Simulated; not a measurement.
# BRh: a trial structure relaxed, part 4 of 4

Where does BRh go from the start given, zinc blende type (F-43m, No. 216)?

DFT PBE, scalar-relativistic, plane waves, PAW. Earlier steps stand in the parts before.

### 7 Rattled and relaxed without symmetry

Atoms are moved at random (σ = 0.15 Å a coordinate) and the cell is strained at random by about 1.5 %.

Contents of input.yaml:

```yaml
crystal:
  lattice:
    - [2.3292395092, 2.3630348175, 0.0753999902]
    - [2.4359697579, -2.3189650859, 4.6699509021]
    - [2.2538395195, -2.4384348082, -4.638620644]
  atoms:
    - { symbol: B, position: [-0.0357728617, -0.0121230076, 0.0226853614] }
    - { symbol: B, position: [0.5284123906, 0.4911763412, 1.0250127684] }
    - { symbol: B, position: [0.5124212519, 0.027931786, 0.5083688326] }
    - { symbol: B, position: [0.0623425028, 0.5122046827, 0.5344998174] }
    - { symbol: Rh, position: [0.4863364436, 0.0862737395, 0.8251965912] }
    - { symbol: Rh, position: [0.0138993082, 0.6545006481, 0.8906650832] }
    - { symbol: Rh, position: [-0.0181700492, 0.1305772451, 0.3380581416] }
    - { symbol: Rh, position: [0.4505310138, 0.609458565, 0.3555134043] }
basis:
  ecutwfc: 420
kpoints:
  mp_grid: { grid: [6, 4, 4] }
hamiltonian:
  xc: pbe
scf:
  occupations: { method: gaussian, width: 0.1 }
output:
  forces: true
  stress: true
  eigenvalues: true
relax:
  adjacent_minimum: "off"
  f_tol: 0.015
  max_steps: 120
  cell: { stress_tol: 0.15 }
```

Command:

```sh
$ dft run input.yaml --threads 1 --pin off --max-ram 2560MiB --backend cpu --events-out ev --progress --plain --runs-dir out
```

The program printed:

```text
Warning: RAYON_NUM_THREADS=1 ignored (pool sized by the plan → 1); use --threads N
Engine: dft, aarch64-unknown-linux-gnu
Pseudopotentials: kind: paw
Pseudopotential: B, paw, valence charge 3, recommended cutoff 420 eV (normal), B.paw
Pseudopotential: Rh, paw, valence charge 17, recommended cutoff 420 eV (normal), Rh.paw
Functional definition: PBE
  parameter kappa = 0.804
  parameter beta = 0.06672455060314922
  exchange = pbe_x(kappa = kappa, mu = beta*pi^2/3)
  correlation = pbe_c(beta = beta)
Crystal: 8 atoms, lattice volume = 103.098 Å³
Basis set: ecut = 420 eV, 2025 PW (Γ), exchange–correlation on 48×80×80 points (8 copies of the dense FFT grid, shifted against one another)
Bands: 48, of which v1, the nominal top of the filled ones, is band 40 counted from 1 (39 counted from 0)
Symmetry: 1 space group operations
Space group: P1 (ITA 1), of the structure as read, at distance tolerance 4.7e-5 Å
k-points: 52 of 96 (time reversal used)
Non-local potential: B, projectors of the file, l = 0: 2, l = 1: 2, l = 2: 1
Non-local potential: Rh, projectors of the file, l = 0: 3, l = 1: 2, l = 2: 2, l = 3: 1
PAW form: soft (Blöchl's): semilocal exchange-correlation on the pseudo side does not see the compensation charge
PAW one-centre angular grid: B, 110 points (default); XC on 64 Gauss nodes
PAW one-centre angular grid: Rh, 590 points (default); XC on 64 Gauss nodes
Initial density: superposition of atomic densities (neutral atoms: chi_scale 0, normalization atom), corrected by the library's trained network
Initial wavefunctions: pseudopotential atomic-orbital guess
Functional: x = pbe(κ = 0.804, μ = 0.2195149727645171), c = pbe(β = 0.06672455060314922)
SCF iter   1: F=—  HF=-26232.047040 eV  |F-HF|=—  |Δ(HF+E_count)|=         —  Δρ=9.64e-3  dr2=5.87e-2  ethr=1.77e-3  ⟨swp⟩=5.9  Hψ=9270  notcnv=0  defer=2
preconditioner: auto → Kerker (q_TF=auto, 2.615 Å⁻¹)  [metal: Δε(μ)=0.025 eV  Ē_g=6.588 eV  σ=0.100 eV  W_gap=0.14  n_scr=30 (ndim 8)  ℏωp=25.3 eV  f_vac=0.000  D(μ)=1.67/eV (n_scr^D=6)]
SCF iter   2: F=—  HF=-26232.041321 eV  |F-HF|=—  |Δ(HF+E_count)|=   5.72e-3  Δρ=4.76e-3  dr2=1.56e-2  ethr=7.34e-5  ⟨swp⟩=1.0  Hψ=2912  notcnv=0  defer=2
SCF iter   3: F=—  HF=-26232.039615 eV  |F-HF|=—  |Δ(HF+E_count)|=   1.71e-3  Δρ=7.50e-4  dr2=9.35e-4  ethr=1.95e-5  ⟨swp⟩=2.4  Hψ=3552  notcnv=0  defer=2
SCF iter   4: F=—  HF=-26232.039543 eV  |F-HF|=—  |Δ(HF+E_count)|=   7.23e-5  Δρ=2.18e-4  dr2=1.04e-4  ethr=1.17e-6  ⟨swp⟩=2.5  Hψ=3563  notcnv=0  defer=2
SCF iter   5: F=—  HF=-26232.039530 eV  |F-HF|=—  |Δ(HF+E_count)|=   1.27e-5  Δρ=8.54e-5  dr2=1.18e-5  ethr=1.30e-7  ⟨swp⟩=2.5  Hψ=3630  notcnv=0  defer=2
SCF iter   6: F=—  HF=-26232.039523 eV  |F-HF|=—  |Δ(HF+E_count)|=   7.33e-6  Δρ=3.98e-5  dr2=9.89e-7  ethr=1.48e-8  ⟨swp⟩=2.0  Hψ=3615  notcnv=0  defer=2
SCF iter   7: F=—  HF=-26232.039523 eV  |F-HF|=—  |Δ(HF+E_count)|=   4.40e-8  Δρ=9.44e-6  dr2=1.35e-7  ethr=1.24e-9  ⟨swp⟩=2.1  Hψ=4168  notcnv=0  defer=2
SCF iter   8: F=-26232.039523 eV  HF=-26232.039523 eV  |F-HF|=5.80e-9  |Δ(HF+E_count)|=   2.05e-8  Δρ=5.90e-6  dr2=1.91e-8  ethr=1.25e-10  ⟨swp⟩=8.6  Hψ=9481  notcnv=0
SCF 1 converged in 8 iterations: F = -26232.039523 eV  dr2 = 1.91e-8
relax step   1: F+E_penalty+E_count = -26232.03952291 eV  Δ(F+E_penalty+E_count) = +0.000e0 eV  max|allowed force component| = 4.773e0 eV/Å  Δτ_max = 0.0000 Å  P = +8.162 GPa  Ω = 103.098 Å³  (8 SCF iters, dr2 threshold 1.00e-7 eV, accepted)
Crystal: 8 atoms, lattice volume = 99.648 Å³
Basis set: ecut = 420 eV, 1961 PW (Γ), exchange–correlation on 48×80×80 points (8 copies of the dense FFT grid, shifted against one another)
Initial density: handed on by an earlier stage of this run
Initial wavefunctions: those handed on with the density
iter 1 solved again at ethr=6.08e-4 eV; its pass at ethr=3.10e-3 eV (dr2=4.86e-1 eV) is discarded
SCF iter   1: F=—  HF=-26234.191541 eV  |F-HF|=—  |Δ(HF+E_count)|=         —  Δρ=3.15e-2  dr2=4.91e-1  ethr=6.08e-4  ⟨swp⟩=1.0  Hψ=12269  notcnv=0
preconditioner: auto → Kerker (q_TF=auto, 2.630 Å⁻¹)  [metal: Δε(μ)=0.031 eV  Ē_g=6.717 eV  σ=0.100 eV  W_gap=0.17  n_scr=30 (ndim 8)  ℏωp=25.8 eV  f_vac=0.000  D(μ)=1.17/eV (n_scr^D=6)]
SCF iter   2: F=—  HF=-26234.128762 eV  |F-HF|=—  |Δ(HF+E_count)|=   6.28e-2  Δρ=1.65e-2  dr2=1.43e-1  ethr=6.08e-4  ⟨swp⟩=2.0  Hψ=2818  notcnv=0
SCF iter   3: F=—  HF=-26234.104092 eV  |F-HF|=—  |Δ(HF+E_count)|=   2.47e-2  Δρ=2.21e-3  dr2=3.76e-3  ethr=1.79e-4  ⟨swp⟩=2.1  Hψ=4012  notcnv=0
SCF iter   4: F=—  HF=-26234.103617 eV  |F-HF|=—  |Δ(HF+E_count)|=   4.75e-4  Δρ=4.60e-4  dr2=2.00e-4  ethr=4.71e-6  ⟨swp⟩=2.2  Hψ=3650  notcnv=0
SCF iter   5: F=—  HF=-26234.103628 eV  |F-HF|=—  |Δ(HF+E_count)|=   1.12e-5  Δρ=1.96e-4  dr2=4.08e-5  ethr=2.50e-7  ⟨swp⟩=2.4  Hψ=4446  notcnv=0
SCF iter   6: F=—  HF=-26234.103625 eV  |F-HF|=—  |Δ(HF+E_count)|=   2.84e-6  Δρ=7.36e-5  dr2=4.55e-6  ethr=5.10e-8  ⟨swp⟩=2.2  Hψ=4287  notcnv=0
SCF iter   7: F=-26234.103625 eV  HF=-26234.103625 eV  |F-HF|=2.93e-7  |Δ(HF+E_count)|=   2.43e-7  Δρ=1.71e-5  dr2=5.83e-7  ethr=1.00e-9  ⟨swp⟩=5.4  Hψ=9669  notcnv=0
SCF 2 converged in 7 iterations: F = -26234.103625 eV  dr2 = 5.83e-7
relax step   2: F+E_penalty+E_count = -26234.10362450 eV  Δ(F+E_penalty+E_count) = -2.064e0 eV  max|allowed force component| = 2.617e0 eV/Å  Δτ_max = 0.1666 Å  P = +5.347 GPa  Ω = 99.648 Å³  energy of the carried Pulay correction = +3.371e-3 eV  (7 SCF iters, dr2 threshold 8.00e-7 eV, accepted)
Crystal: 8 atoms, lattice volume = 101.687 Å³
Basis set: ecut = 420 eV, 1999 PW (Γ), exchange–correlation on 48×80×80 points (8 copies of the dense FFT grid, shifted against one another)
iter 1 solved again at ethr=7.52e-4 eV; its pass at ethr=3.10e-3 eV (dr2=6.01e-1 eV) is discarded
SCF iter   1: F=—  HF=-26235.237045 eV  |F-HF|=—  |Δ(HF+E_count)|=         —  Δρ=3.42e-2  dr2=6.04e-1  ethr=7.52e-4  ⟨swp⟩=1.0  Hψ=12899  notcnv=0
preconditioner: auto → Resta (q_TF=auto, 2.621 Å⁻¹)  ε∞=15.8  [insulator: Δε(μ)=0.180 eV  Ē_g=6.641 eV  σ=0.100 eV  W_gap=0.79  n_scr=30 (ndim 8)  ℏωp=25.5 eV  f_vac=0.000  D(μ)=0.27/eV (n_scr^D=0)  ε∞_Penn≈15.8]
SCF iter   2: F=—  HF=-26235.137751 eV  |F-HF|=—  |Δ(HF+E_count)|=   9.93e-2  Δρ=1.82e-2  dr2=1.87e-1  ethr=7.52e-4  ⟨swp⟩=2.0  Hψ=2900  notcnv=0
SCF iter   3: F=—  HF=-26235.097863 eV  |F-HF|=—  |Δ(HF+E_count)|=   3.99e-2  Δρ=2.39e-3  dr2=2.73e-3  ethr=2.34e-4  ⟨swp⟩=2.3  Hψ=4269  notcnv=0  defer=4
SCF iter   4: F=—  HF=-26235.097663 eV  |F-HF|=—  |Δ(HF+E_count)|=   2.01e-4  Δρ=6.69e-4  dr2=3.02e-4  ethr=3.42e-6  ⟨swp⟩=2.0  Hψ=4331  notcnv=0  defer=4
SCF iter   5: F=—  HF=-26235.097710 eV  |F-HF|=—  |Δ(HF+E_count)|=   4.70e-5  Δρ=2.69e-4  dr2=4.50e-5  ethr=3.77e-7  ⟨swp⟩=2.0  Hψ=4244  notcnv=0  defer=4
SCF iter   6: F=—  HF=-26235.097716 eV  |F-HF|=—  |Δ(HF+E_count)|=   5.92e-6  Δρ=1.04e-4  dr2=5.87e-6  ethr=5.62e-8  ⟨swp⟩=2.3  Hψ=3878  notcnv=0  defer=4
SCF iter   7: F=-26235.097716 eV  HF=-26235.097716 eV  |F-HF|=5.17e-9  |Δ(HF+E_count)|=   7.68e-8  Δρ=2.34e-5  dr2=3.74e-7  ethr=1.00e-9  ⟨swp⟩=5.7  Hψ=9779  notcnv=0
SCF 3 converged in 7 iterations: F = -26235.097716 eV  dr2 = 3.74e-7
relax step   3: F+E_penalty+E_count = -26235.09771571 eV  Δ(F+E_penalty+E_count) = -9.941e-1 eV  max|allowed force component| = 3.162e-1 eV/Å  Δτ_max = 0.2000 Å  P = -0.838 GPa  Ω = 101.687 Å³  energy of the carried Pulay correction = +1.365e-3 eV  (7 SCF iters, dr2 threshold 8.00e-7 eV, accepted)
[... 11 lines left out ...]
relax step   4: F+E_penalty+E_count = -26235.12550249 eV  Δ(F+E_penalty+E_count) = -2.779e-2 eV  max|allowed force component| = 1.050e-2 eV/Å  Δτ_max = 0.0359 Å  P = +0.083 GPa  Ω = 101.165 Å³  energy of the carried Pulay correction = +1.875e-3 eV  (6 SCF iters, dr2 threshold 8.00e-7 eV, accepted)
[... 12 lines left out ...]
relax step   5: F+E_penalty+E_count = -26235.12561901 eV  Δ(F+E_penalty+E_count) = -1.165e-4 eV  max|allowed force component| = 7.421e-4 eV/Å  Δτ_max = 0.0027 Å  P = +0.003 GPa  Ω = 101.210 Å³  energy of the carried Pulay correction = +1.831e-3 eV  (6 SCF iters, dr2 threshold 9.81e-8 eV, accepted)
Initial wavefunctions: pseudopotential atomic-orbital guess (no wavefunctions were taken with the density)
iter 1 solved again at ethr=2.76e-7 eV; its pass at ethr=3.10e-3 eV (dr2=2.21e-4 eV) is discarded
SCF iter   1: F=—  HF=-26235.124040 eV  |F-HF|=—  |Δ(HF+E_count)|=         —  Δρ=1.76e-4  dr2=2.08e-6  ethr=2.76e-7  ⟨swp⟩=3.0  Hψ=14203  notcnv=0
preconditioner: auto → Resta (q_TF=auto, 2.623 Å⁻¹)  ε∞=15.6  [insulator: Δε(μ)=0.294 eV  Ē_g=6.682 eV  σ=0.100 eV  W_gap=0.96  n_scr=30 (ndim 8)  ℏωp=25.6 eV  f_vac=0.000  D(μ)=0.09/eV (n_scr^D=0)  ε∞_Penn≈15.6]
SCF iter   2: F=—  HF=-26235.124164 eV  |F-HF|=—  |Δ(HF+E_count)|=   1.24e-4  Δρ=8.89e-5  dr2=4.79e-7  ethr=2.60e-9  ⟨swp⟩=2.6  Hψ=4333  notcnv=0
SCF iter   3: F=—  HF=-26235.124194 eV  |F-HF|=—  |Δ(HF+E_count)|=   2.97e-5  Δρ=7.42e-6  dr2=6.08e-9  ethr=5.99e-10  ⟨swp⟩=2.1  Hψ=3953  notcnv=0
iter 4 did not close the SCF: its close was put off for the readings that it lacked (scf_convergence_deferred on its scf_iter line)
SCF iter   4: F=-26235.124194 eV  HF=-26235.124194 eV  |F-HF|=1.38e-10  |Δ(HF+E_count)|=   1.37e-7  Δρ=7.20e-7  dr2=1.77e-10  ethr=7.60e-12  ⟨swp⟩=2.1  Hψ=4336  notcnv=0
iter 5 did not close the SCF: its close was put off for the readings that it lacked (scf_convergence_deferred on its scf_iter line)
SCF iter   5: F=-26235.124194 eV  HF=-26235.124194 eV  |F-HF|=7.28e-12  |Δ(HF+E_count)|=  1.67e-10  Δρ=1.78e-7  dr2=1.20e-11  ethr=1.00e-12  ⟨swp⟩=1.0  Hψ=2496  notcnv=0
SCF iter   6: F=-26235.124194 eV  HF=-26235.124194 eV  |F-HF|=0.00e0  |Δ(HF+E_count)|=  7.28e-12  Δρ=3.48e-8  dr2=7.98e-13  ethr=1.00e-12  ⟨swp⟩=2.0  Hψ=6159  notcnv=0
SCF 6 converged in 6 iterations: F = -26235.124194 eV  dr2 = 7.98e-13
relax step   6: F+E_penalty+E_count = -26235.12419398 eV  Δ(F+E_penalty+E_count) = +1.425e-3 eV  max|allowed force component| = 1.123e-3 eV/Å  Δτ_max = 0.0000 Å  P = +0.003 GPa  Ω = 101.210 Å³  stress off target by 3.22e-2 GPa  SCF on the basis re-selected at this cell (its energy is not comparable with the rows above)  (6 SCF iters)
basis re-selected at this cell: Δ(F+E_penalty+E_count) = +1.425e-3 eV, ΔP = -0.001 GPa vs the last step (what re-selecting the basis moved, of the pressure what is left beyond the Pulay correction that the steps carried, after the strain that the cell walked since its last selection, with what the two solves' SCF thresholds leave and, on support functions, any second-order correction that the steps lacked; it is no measure of the basis error at this ecutwfc). This SCF's stress stands 3.22e-2 GPa from its target on what of the cell is left free (relax.cell.stress_tol is 1.50e-1 GPa) and its largest allowed force component is 1.12e-3 eV/Å (relax.f_tol is 1.50e-2 eV/Å): within both
SCF converged after 6 iterations
Free energy (F): -26235.124194 eV
Harris-Foulkes:  -26235.124194 eV  (|F-HF|=0.00e0)
Internal energy: -26235.123760 eV  (E = F + TS)
E sigma→0 (E₀):  -26235.123977 eV
Entropy (-TS):   -0.000434 eV (-0.054 meV/atom)
Fermi energy:    14.009615 eV
--- Per-component energies (eV) ---
  E_band       = -812.237879
  E_kinetic    = 2483.199273
  E_local      = -8723.743653  (includes V_loc(G=0)·N_el)
  E_nonlocal   = 1473.364609
  E_hartree    = 3158.913052
  E_xc         = -1012.729098
  E_vxc        = -1262.132473  (∫ρ·V_xc dr)
  E_paw        = -14665.265937  (= ΣΔE_a)
  E_vpaw       = -1100.755390  (= ΣTr[D̂ρ^β])
  E_aug_tail   = 0.003636  (compensation charges beyond the density's cutoff)
  E_ewald      = -8948.865642
  E_smearing   = -0.000434  (= −TS)
  E_closure    = -0.000000  (closes the sum)
  Σ components = -26235.124194   (vs F -26235.124194, Δ=0.00e0)
--- Forces (eV/Å), atoms counted from 1 ---
  atom   1  B      0.00005532    -0.00086975     0.00063399
  atom   2  B     -0.00027394    -0.00096021     0.00048682
  atom   3  B     -0.00033369    -0.00087488     0.00009825
  atom   4  B     -0.00037907    -0.00112321     0.00072964
  atom   5  Rh     0.00050827     0.00084951    -0.00020164
  atom   6  Rh     0.00002716     0.00108990    -0.00040915
  atom   7  Rh     0.00026817     0.00095088    -0.00073891
  atom   8  Rh     0.00012663     0.00093629    -0.00059842
  max |Σ_I F_I| component: 1.46e-6 eV/Å
--- Stress (GPa, compression-positive) ---
        0.005023      -0.001169      -0.019516
       -0.001169      -0.010426      -0.014113
       -0.019516      -0.014113       0.013985
  P = ⅓ Tr σ = 0.0029 GPa (0.029 kbar)
--- Band table (eV; the first three rows and the last of 52) ---
  k-point 0: bands = ["-64.6363", "-64.6291", "-64.6290", "-64.6267", "-32.6268", "-32.6265", "-32.6248", "-32.5725", "-32.5690", "-32.5502", "-32.5500", "-32.5493", "-32.5490", "-32.5360", "-32.5336", "-32.5306", "4.2368", "6.3492", "6.3494", "7.0384", "8.2321", "9.2292", "9.2492", "9.2525", "9.7388", "9.7395", "9.7570", "9.7584", "10.2427", "10.2443", "11.6848", "11.6879", "12.0196", "12.0300", "12.4262", "12.4839", "12.4848", "12.4920", "12.4922", "12.7879", "14.2491", "14.2515", "15.5588", "16.0891", "16.1369", "19.7025", "19.7045", "19.7467"]
  k-point 1: bands = ["-64.6352", "-64.6301", "-64.6287", "-64.6271", "-32.6216", "-32.6186", "-32.6128", "-32.5727", "-32.5692", "-32.5574", "-32.5528", "-32.5479", "-32.5469", "-32.5466", "-32.5364", "-32.5357", "4.5337", "6.0733", "6.4872", "6.9792", "8.4342", "9.1828", "9.3526", "9.3725", "9.5666", "9.6087", "9.7250", "9.7433", "9.9574", "10.1500", "11.1054", "11.3160", "11.9720", "11.9823", "12.2689", "12.2773", "12.4966", "12.6385", "12.6508", "12.6569", "14.3507", "15.1300", "15.7626", "16.7826", "16.9853", "19.2664", "19.3419", "20.2033"]
  k-point 2: bands = ["-64.6327", "-64.6327", "-64.6279", "-64.6279", "-32.6132", "-32.6132", "-32.5796", "-32.5795", "-32.5720", "-32.5720", "-32.5610", "-32.5610", "-32.5423", "-32.5423", "-32.5414", "-32.5413", "5.2986", "5.2986", "6.7748", "6.7749", "8.9663", "8.9664", "9.1547", "9.1547", "9.5970", "9.5972", "9.6161", "9.6163", "10.4083", "10.4085", "10.5580", "10.5581", "11.9892", "11.9896", "11.9990", "11.9994", "12.5406", "12.5407", "12.7600", "12.7606", "14.6750", "14.6755", "18.1260", "18.1262", "18.2751", "18.2759", "18.5928", "18.5928"]
  k-point 51: bands = ["-64.6292", "-64.6292", "-64.6268", "-64.6268", "-32.6283", "-32.6274", "-32.6210", "-32.6209", "-32.5744", "-32.5744", "-32.5701", "-32.5699", "-32.5509", "-32.5497", "-32.5464", "-32.5462", "6.3459", "6.3469", "7.0390", "7.0392", "8.2312", "8.2313", "9.7531", "9.7553", "9.7581", "9.7625", "10.2242", "10.2298", "11.6811", "11.6823", "11.6981", "11.6988", "12.3991", "12.4018", "12.4725", "12.4731", "12.4909", "12.4953", "12.7865", "12.7867", "14.2237", "14.2319", "15.5354", "15.5379", "16.1136", "16.1149", "16.1338", "16.1348"]
--- Relaxed structure (5 steps of the walk, 5 accepted, 1 SCFs on fresh bases) ---
  F+E_penalty+E_count = -26235.12419398 eV   max|allowed force component| = 1.123e-3 eV/Å   (the final SCF, on the basis selected at the relaxed cell)
  cell:  # Å, volume = 101.2104 Å³
    - [2.33528710331044, 2.3357612648591877, 0.0011249231429360934]
    - [2.3295051767995205, -2.3272985856039132, 4.653917940845747]
    - [2.326022141151757, -2.32940532299135, -4.653237858353819]
  atoms:
    - { symbol: B, position: [6.950832410566854e-5, 0.00013911765482682798, -0.00021278478613420183] }
    - { symbol: B, position: [0.5001337896915155, 0.5001404734159075, 0.9998146392504357] }
    - { symbol: B, position: [0.5001216762794353, 0.0001836425369639294, 0.49978541052824244] }
    - { symbol: B, position: [0.00017305250192156872, 0.5001784441249271, 0.4998172616237329] }
    - { symbol: Rh, position: [0.49982912765902415, 0.1248185317018537, 0.8751855440152827] }
    - { symbol: Rh, position: [-0.00011624737184214281, 0.6248239959098743, 0.8752138325049085] }
    - { symbol: Rh, position: [-0.0001276188634914032, 0.1248580437211381, 0.37518509220240204] }
    - { symbol: Rh, position: [0.4999167117793307, 0.6248577509345088, 0.3752110047611311] }
```

Wall time 2.8 min (1 thread of Arm Neoverse V1, shared host); peak memory 0.45 GiB.

The steps of the relaxation:

```csv
step,E - E(step 1) (eV/cell),largest force component (eV/Å),pressure (GPa),volume (Å³)
1,0.0000,4.7727,8.16,103.10
2,-2.0641,2.6175,5.35,99.65
3,-3.0582,0.3162,-0.84,101.69
4,-3.0860,0.0105,0.08,101.16
5,-3.0861,0.0007,0.00,101.21
6,-3.0847,0.0011,0.00,101.21
```

Step 1 is the start. Step 6 repeats the geometry before it on a plane-wave basis chosen anew for that cell, so its energy need not be comparable with the rows above.

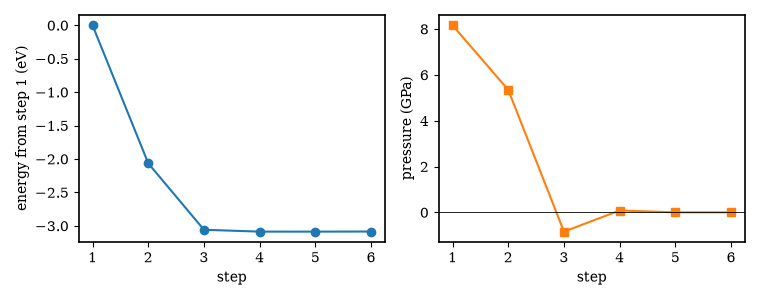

Energy and pressure along the relaxation.

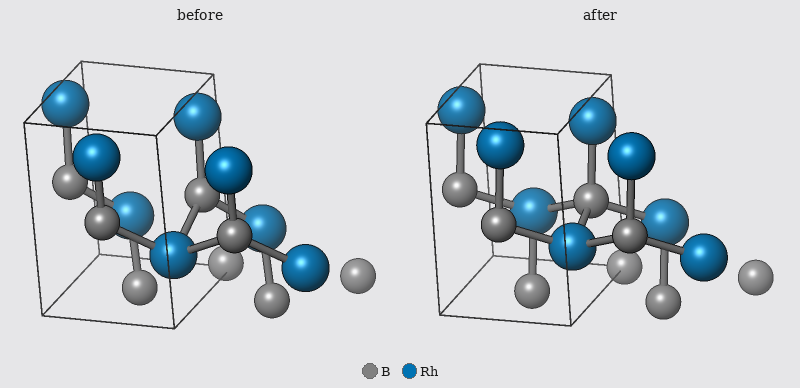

The structure before (left) and after (right) the relaxation, drawn at the same scale.

|  | before | after | change |
| --- | --- | --- | --- |
| a (Å) | 3.319 | 3.303 | -0.5 % |
| b (Å) | 5.755 | 5.701 | -0.9 % |
| c (Å) | 5.705 | 5.700 | -0.1 % |
| α (°) | 108.68 | 109.44 | +0.7 % |
| β (°) | 92.61 | 90.04 | -2.8 % |
| γ (°) | 88.36 | 89.97 | +1.8 % |
| volume (Å³/atom) | 12.89 | 12.65 | -1.8 % |
| shortest distance (Å) | 1.721 | 2.018 | +17.3 % |
| space group (0.01 Å) | P1 | Imm2 | changed |

Against the unmoved cell on the same mesh the energy changed by -0.0 meV/atom and the volume by +0.0 %; the space group found is F-43m at a tolerance of 0.1 Å. The structure came back, so it is at least locally stable in this cell.

### 8 Results

What follows sums up all 4 parts. Changes of volume or cell count from the first structure of part 1.

Formation energies count from the elements, computed with the same settings in runs not shown here.

```
                          quantity                                                                      value
               cell (conventional)  a = 4.660 Å, b = 4.660 Å, c = 4.660 Å, α = 90.00°, β = 90.00°, γ = 90.00°
                       space group                                                            F-43m (No. 216)
                            volume                                                              12.65 Å³/atom
                   gap on the mesh                                                                    0.34 eV
formation energy from the elements                                                             +0.010 eV/atom
```

What this shows: The space group stayed F-43m, and from the first guess the volume went from 10.70 to 12.65 Å³/atom. Its formation energy is near zero.
